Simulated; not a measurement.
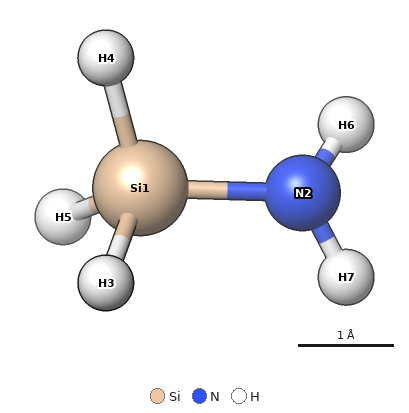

Fig. 1: The structure as given in the input (ball-and-stick view, seen at a tilt; atoms are numbered from 1 in the order of the input). Bond lengths as drawn: H–N 1.01 Å, H–Si 1.49 Å and N–Si 1.72 Å.

# Geometry relaxation of SiNH5

The run: geometry relaxation of SiNH5, SMILES [SiH3]N. Method and program: FCI/ANO-RCC-MB, RHF.

The geometry comes from this level: PBE0-D4/def2-TZVP. Figures and captions count atoms from 1; the log counts them from 0 in places.

## Input file
```yaml
crystal:
  periodic: [false, false, false]
  atoms:
    - symbol: Si
      position_ang: [-0.413010, -0.292700, -0.422350]
    - symbol: "N"
      position_ang: [0.611760, 0.348670, 0.801280]
    - symbol: H
      position_ang: [-0.018320, -1.706330, -0.653330]
    - symbol: H
      position_ang: [-1.813170, -0.217090, 0.068940]
    - symbol: H
      position_ang: [-0.367930, 0.402730, -1.743970]
    - symbol: H
      position_ang: [0.391580, 1.238230, 1.219480]
    - symbol: H
      position_ang: [1.609100, 0.226510, 0.729930]
basis:
  gaussian:
    orbitals: ANO-RCC-MB.json
    fitting: {mean_field: def2-universal-jfit.json}
    nuclear_model: gaussian
relax: {}
correlation: {method: fci, electrons: outside_noble_gas}
hamiltonian: {pseudopotentials: {relativity: none}}
```

Launched with:
```bash
dft run input.yaml --threads 1 --pin off --max-ram 3480MiB --events-out events.jsonl --progress --plain --runs-dir runs
```

## Output
```
The last accepted step is kept in runs//last_step.txt (removed where the run ends without a failure and the disk answers)
Functional definition: HF
  name "HF"
  exchange = exact_x
  correlation = 0
these checks for a lower state are left out or cut short: cluster_reference
155 factors; integrals over basis functions are off by at most 2.8e0 eV
mean field evaluation 1: about -9366.8382 eV, gradient 1.3e1 eV
mean field evaluation 2: about -9367.2988 eV, gradient 4.3e0 eV
mean field evaluation 4: about -9367.3650 eV, gradient 1.3e-1 eV
mean field -9367.36512680 eV, -344.2443189816 hartree, gradient 1.9e-6 eV, S^2 0.000000; 0 other end points of the search recorded, 0 dependent functions left out
6 core orbitals not correlated: weight in the atoms' cores, before any rotation towards them, 1.000 or more for the frozen orbitals, at most 0.000 for the correlated occupied ones
reference -9367.36512680 eV, -344.2443189816 hartree; 7, 7 occupied and 6, 6 virtual orbitals, 155 factors
state -9370.56222564 eV, -344.3618101970 hartree
the calculation of the forces begins
WARN: the results are in doubt because the basis set is contracted for relativity, which is off
relax step   1: F+E_penalty+E_count = -9370.56222564 eV  Δ(F+E_penalty+E_count) = +0.000e0 eV  max|allowed force component| = 3.084e0 eV/Å  Δτ_max = 0.0000 Å  (31 SCF iters, accepted)
these checks for a lower state are left out or cut short: starts, cluster_reference, orbital_swaps, neighbouring_geometries, increment
155 factors; integrals over basis functions are off by at most 2.8e0 eV
mean field evaluation 8: about -9367.6501 eV, gradient 3.0e0 eV
mean field -9367.69663720 eV, -344.2565017642 hartree, gradient 3.6e-6 eV, S^2 0.000000; 0 other end points of the search recorded, 0 dependent functions left out
[... from here on the field's lines of each further geometry are left out, up to the last ...]
WARN: the results are in doubt because the basis set is contracted for relativity, which is off
relax step   2: F+E_penalty+E_count = -9371.13377206 eV  Δ(F+E_penalty+E_count) = -5.715e-1 eV  max|allowed force component| = 1.450e0 eV/Å  Δτ_max = 0.1844 Å  (26 SCF iters, accepted)
WARN: the results are in doubt because the basis set is contracted for relativity, which is off
relax step   3: F+E_penalty+E_count = -9371.16382559 eV  Δ(F+E_penalty+E_count) = -3.005e-2 eV  max|allowed force component| = 6.576e-1 eV/Å  Δτ_max = 0.0452 Å  (25 SCF iters, accepted)
WARN: the results are in doubt because the basis set is contracted for relativity, which is off
relax step   4: F+E_penalty+E_count = -9371.18931650 eV  Δ(F+E_penalty+E_count) = -2.549e-2 eV  max|allowed force component| = 3.715e-1 eV/Å  Δτ_max = 0.0382 Å  (25 SCF iters, accepted)
WARN: the results are in doubt because the basis set is contracted for relativity, which is off
relax step   5: F+E_penalty+E_count = -9371.18341846 eV  Δ(F+E_penalty+E_count) = +5.898e-3 eV  max|allowed force component| = 2.482e-1 eV/Å  Δτ_max = 0.0522 Å  (24 SCF iters, rejected (line search))
WARN: the results are in doubt because the basis set is contracted for relativity, which is off
relax step   6: F+E_penalty+E_count = -9371.19547216 eV  Δ(F+E_penalty+E_count) = -6.156e-3 eV  max|allowed force component| = 1.291e-1 eV/Å  Δτ_max = 0.0140 Å  (24 SCF iters, accepted)
WARN: the results are in doubt because the basis set is contracted for relativity, which is off
relax step   7: F+E_penalty+E_count = -9371.19611810 eV  Δ(F+E_penalty+E_count) = -6.459e-4 eV  max|allowed force component| = 2.046e-2 eV/Å  Δτ_max = 0.0082 Å  (24 SCF iters, accepted)
6 core orbitals not correlated: weight in the atoms' cores, before any rotation towards them, 1.000 or more for the frozen orbitals, at most 0.000 for the correlated occupied ones
reference -9367.76727749 eV, -344.2590977471 hartree; 7, 7 occupied and 6, 6 virtual orbitals, 155 factors
state -9371.19614937 eV, -344.3851064643 hartree
the calculation of the forces begins
WARN: the results are in doubt because the basis set is contracted for relativity, which is off
relax step   8: F+E_penalty+E_count = -9371.19614937 eV  Δ(F+E_penalty+E_count) = -3.127e-5 eV  max|allowed force component| = 4.870e-3 eV/Å  Δτ_max = 0.0014 Å  (18 SCF iters, accepted)
```

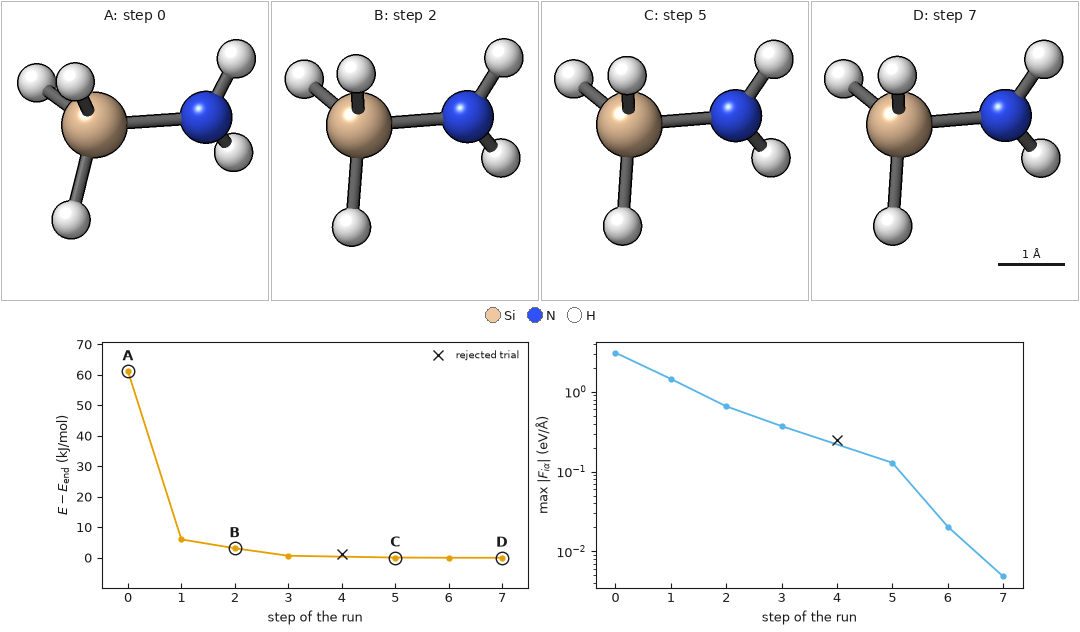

Fig. 2: Frames of the relaxation (ball-and-stick view, seen at a tilt) above the curves, on which the letters mark them (the first geometry is step 0 here and step 1 in the log).

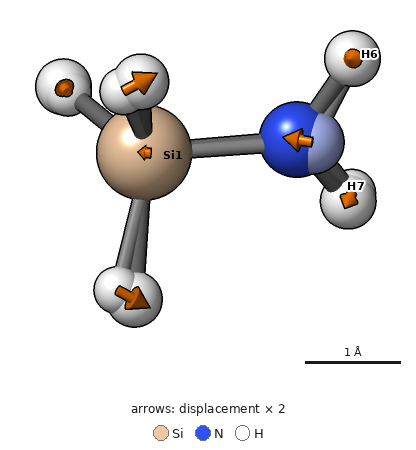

Fig. 3: Start (faint) and end (solid) with the displacements as orange arrows, magnified 2 times (ball-and-stick view, seen at a tilt). The two geometries are laid on each other by the best rigid fit. Over 7 geometry steps the energy falls by 61.2 kJ/mol. The largest force component goes from 3.1 to 0.0049 eV/Å. The line search rejected the trial step at point 4 (counted from 0) and went back. The largest moves after the best rigid fit, 0.21 Å, are those of H3 and H4. Largest moves by element: H 0.21 Å, N 0.17 Å, Si 0.08 Å. Distances before and after: Si1–N2 1.720 → 1.644 Å, Si1–H5 1.494 → 1.564 Å, Si1–H3 1.486 → 1.548 Å, N2–H6 1.007 → 1.063 Å. Among the angles that change: N2–Si1–H3 107.9° → 98.4°, H3–Si1–H4 110.5° → 119.0°, H3–Si1–H5 107.3° → 113.7°. (Atoms are counted from 1 in the order of the input.)

```
these checks for a lower state are left out or cut short: cluster_reference
155 factors; integrals over basis functions are off by at most 2.8e0 eV
mean field -9367.76727749 eV, -344.2590977471 hartree, gradient 6.1e-6 eV, S^2 0.000000; 1 other end points of the search recorded, 0 dependent functions left out
6 core orbitals not correlated: weight in the atoms' cores, before any rotation towards them, 1.000 or more for the frozen orbitals, at most 0.000 for the correlated occupied ones
reference -9367.76727749 eV, -344.2590977471 hartree; 7, 7 occupied and 6, 6 virtual orbitals, 155 factors
state -9371.19614937 eV, -344.3851064643 hartree
the calculation of the forces begins
WARN: the results are in doubt because the basis set is contracted for relativity, which is off
Total energy: -9371.19614937 eV, -344.3851064643 hartree
Atom 0 at    -0.448711    -0.302848    -0.490296 Å, force    -0.004016    -0.002534    -0.004870 eV/Å
Atom 1 at     0.545919     0.343752     0.647450 Å, force     0.003951     0.002863     0.003966 eV/Å
Atom 2 at     0.164057    -1.723465    -0.545897 Å, force     0.001300     0.000386     0.000893 eV/Å
Atom 3 at    -1.796342    -0.096198     0.243127 Å, force     0.000596     0.000942     0.001153 eV/Å
Atom 4 at    -0.341972     0.480266    -1.840188 Å, force     0.000476     0.000385     0.000429 eV/Å
Atom 5 at     0.296217     1.182396     1.251407 Å, force    -0.000581    -0.001483    -0.001007 eV/Å
Atom 6 at     1.580841     0.116117     0.734378 Å, force    -0.001726    -0.000558    -0.000563 eV/Å
Dipole moment:     0.106405     0.095326     0.067787 e Å
In doubt: the basis set is contracted for relativity, which is off
Checks for a lower state left out: cluster_reference
```

## Trajectory as extended XYZ (Å, eV, eV/Å), 8 frames, from step=1 to step=8
```
7
Properties=species:S:1:pos:R:3:forces:R:3 step=1 energy=-9370.56223
Si   -0.4130   -0.2927   -0.4224    0.0787   0.0982  -0.0030
N     0.6118    0.3487    0.8013   -2.9869  -2.6187  -2.0220
H    -0.0183   -1.7063   -0.6533    0.8608  -0.8678   0.3733
H    -1.8132   -0.2171    0.0689   -0.6856   0.4150   0.9950
H    -0.3679    0.4027   -1.7440    0.3771   0.8059  -0.7250
H     0.3916    1.2382    1.2195   -0.7281   2.6674   1.4571
H     1.6091    0.2265    0.7299    3.0839  -0.5000  -0.0754
7
Properties=species:S:1:pos:R:3:forces:R:3 step=2 energy=-9371.13377
Si   -0.4618   -0.3128   -0.5020    0.6908   0.1261   1.4500
N     0.5507    0.3176    0.7134   -0.9487  -0.5661  -1.1857
H     0.1341   -1.7421   -0.5560    0.0340   0.0655  -0.1305
H    -1.8154   -0.1246    0.2284   -0.0011   0.0951  -0.1158
H    -0.3133    0.4992   -1.8073   -0.0376   0.1178  -0.3353
H     0.3068    1.2181    1.2216    0.0548   0.1440   0.1894
H     1.5989    0.1447    0.7019    0.2078   0.0176   0.1280
7
Properties=species:S:1:pos:R:3:forces:R:3 step=3 energy=-9371.16383
Si   -0.4602   -0.3210   -0.4814    0.5821   0.6576   0.0964
N     0.5477    0.3250    0.6905   -0.3412  -0.1544  -0.5286
H     0.1754   -1.7356   -0.5725   -0.2133  -0.0327   0.2081
H    -1.8198   -0.0797    0.2304    0.0789  -0.2754   0.0906
H    -0.3405    0.4767   -1.8284   -0.0157  -0.0578   0.0778
H     0.2975    1.2080    1.2427    0.1366  -0.2202  -0.0456
H     1.5998    0.1265    0.7188   -0.2273   0.0829   0.1012
7
Properties=species:S:1:pos:R:3:forces:R:3 step=4 energy=-9371.18932
Si   -0.4448   -0.2999   -0.4867   -0.2255  -0.1618  -0.2236
N     0.5440    0.3380    0.6547    0.3495   0.2956   0.2618
H     0.1627   -1.7281   -0.5447   -0.0032   0.0883  -0.0098
H    -1.7999   -0.0991    0.2451    0.0758   0.0230  -0.0416
H    -0.3402    0.4860   -1.8474    0.0057  -0.0616   0.1403
H     0.2882    1.1920    1.2514    0.1693  -0.3167  -0.1727
H     1.5900    0.1112    0.7275   -0.3715   0.1331   0.0456
7
Properties=species:S:1:pos:R:3:forces:R:3 step=5 energy=-9371.18342 accepted=F
Si   -0.4496   -0.2999   -0.4986    0.1193   0.1103   0.0684
N     0.5574    0.3721    0.6175   -0.0689  -0.2033   0.2482
H     0.1690   -1.7178   -0.5465    0.0149  -0.0235   0.0240
H    -1.7918   -0.0899    0.2428   -0.0118  -0.0014   0.0347
H    -0.3619    0.4633   -1.8549    0.0255   0.0540  -0.0477
H     0.3007    1.1652    1.2765   -0.0949   0.0782  -0.1413
H     1.5761    0.1070    0.7631    0.0159  -0.0143  -0.1863
7
Properties=species:S:1:pos:R:3:forces:R:3 step=6 energy=-9371.19547
Si   -0.4490   -0.3026   -0.4914    0.0281  -0.0294   0.1291
N     0.5451    0.3392    0.6547   -0.0467  -0.0001  -0.1162
H     0.1614   -1.7237   -0.5480    0.0075   0.0005  -0.0081
H    -1.7973   -0.0979    0.2403   -0.0038   0.0099  -0.0036
H    -0.3423    0.4792   -1.8387    0.0126   0.0332  -0.0367
H     0.3001    1.1849    1.2495   -0.0345   0.0228   0.0323
H     1.5820    0.1209    0.7336    0.0368  -0.0368   0.0033
7
Properties=species:S:1:pos:R:3:forces:R:3 step=7 energy=-9371.19612
Si   -0.4487   -0.3032   -0.4896    0.0018   0.0124  -0.0205
N     0.5463    0.3439    0.6481   -0.0064  -0.0070  -0.0020
H     0.1632   -1.7238   -0.5469    0.0060  -0.0041   0.0110
H    -1.7970   -0.0967    0.2421    0.0005   0.0003   0.0131
H    -0.3419    0.4799   -1.8393    0.0009   0.0020  -0.0019
H     0.2968    1.1831    1.2513   -0.0020  -0.0013   0.0004
H     1.5814    0.1168    0.7343   -0.0009  -0.0023  -0.0002
7
Properties=species:S:1:pos:R:3:forces:R:3 step=8 energy=-9371.19615
Si   -0.4487   -0.3028   -0.4903   -0.0040  -0.0025  -0.0049
N     0.5459    0.3438    0.6474    0.0040   0.0029   0.0040
H     0.1641   -1.7235   -0.5459    0.0013   0.0004   0.0009
H    -1.7963   -0.0962    0.2431    0.0006   0.0009   0.0012
H    -0.3420    0.4803   -1.8402    0.0005   0.0004   0.0004
H     0.2962    1.1824    1.2514   -0.0006  -0.0015  -0.0010
H     1.5808    0.1161    0.7344   -0.0017  -0.0006  -0.0006
```

## Key numbers

| quantity | value |
| --- | --- |
| outcome | converged |
| total energy | −344.385106 hartree |
| SCF energy | −344.259098 hartree |
| correlation energy | −0.126009 hartree |
| basis functions | 19 |
| largest force | 0.007 eV/Å |
| SCF solution under orbital rotations | stable |
| hardware | 1 thread of Arm Neoverse V2, 24 GiB of memory available, shared host |
| wall time | 2.4 min |
| peak memory | 0.3 GiB |
